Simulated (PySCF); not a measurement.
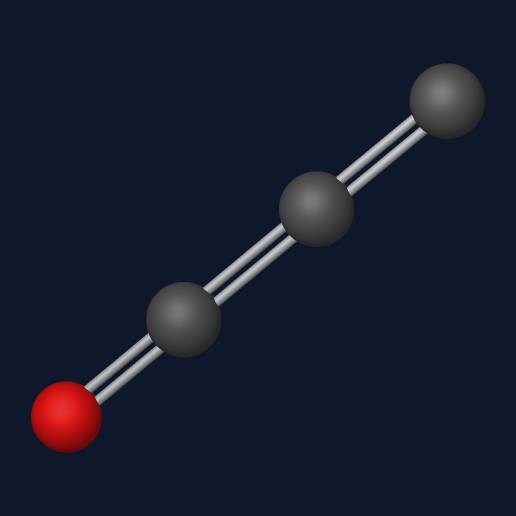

Ball-and-stick drawing of a structure. Colours: carbon dark grey, oxygen red.

The computed structure is the end point of a PBE0-D3(BJ)/def2-SVP optimisation. No frequency run is at hand to confirm it as a minimum.

**Which formula does it have?**

C3O, 4 atoms: 3 carbon and 1 oxygen.

**Write the SMILES.**

[C]=C=C=O

Cost: the PBE0-D3(BJ)/def2-SVP geometry optimisation behind this (4 atoms in its input) took 5.8 s of wall time on one thread of Arm Neoverse V1, with a peak memory of 0.28 GiB. The host was shared, so the time is rough.
